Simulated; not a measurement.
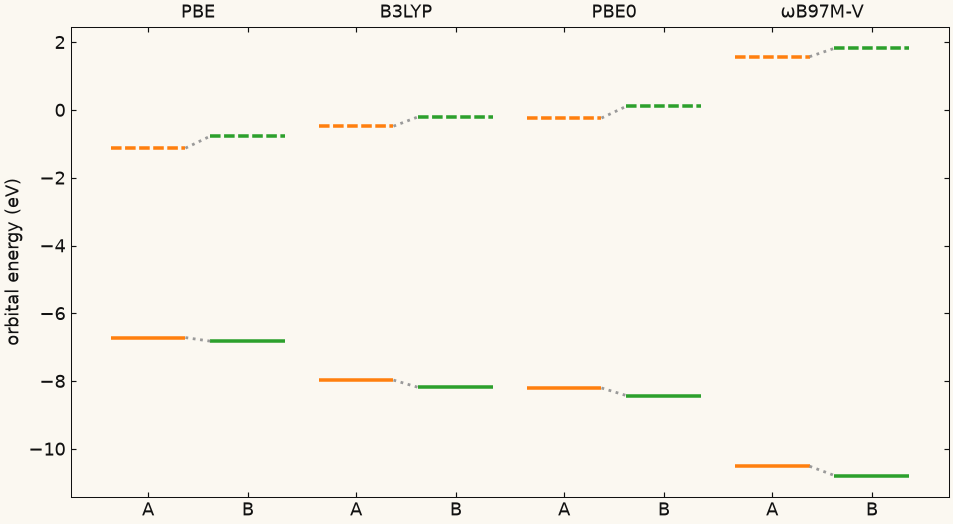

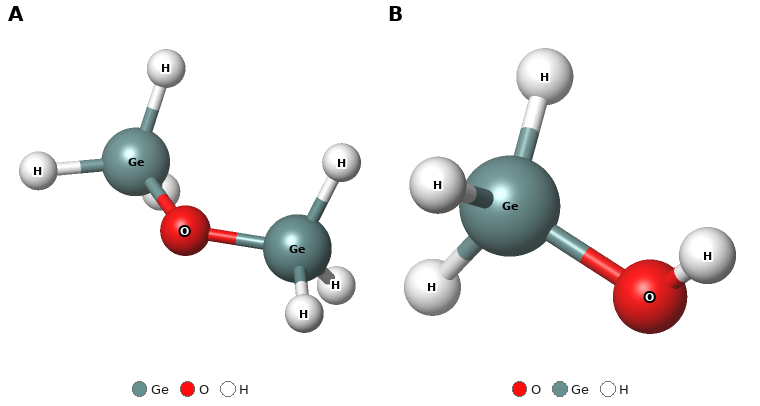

One change: A, Ge₂H₆O (SMILES [GeH3][O][GeH3]), becomes B, GeH₄O (SMILES [OH][GeH3]). GeH₃ on O is replaced by H. HOMO (solid) and LUMO (dashed) computed in def2-TZVPP at PBE0-D4/def2-TZVP geometries, both minima by their frequencies, gas phase. Empty levels above zero depend strongly on the basis.

### What does the change do to HOMO and LUMO?

PBE: the HOMO falls by 0.11 eV, the LUMO rises by 0.36 eV, and the separation goes from 5.59 to 6.05 eV. B3LYP: the HOMO falls by 0.22 eV, the LUMO rises by 0.28 eV, and the separation goes from 7.49 to 7.99 eV. PBE0: the HOMO falls by 0.22 eV, the LUMO rises by 0.35 eV, and the separation goes from 7.97 to 8.54 eV. ωB97M-V: the HOMO falls by 0.27 eV, the LUMO rises by 0.25 eV, and the separation goes from 12.08 to 12.61 eV.

### Do the functionals agree on the effect?

They agree on the direction for both levels; the HOMO shift lies between −0.27 and −0.11 eV and the LUMO shift between 0.25 and 0.36 eV, while the separations themselves differ by up to 6.6 eV between functionals.
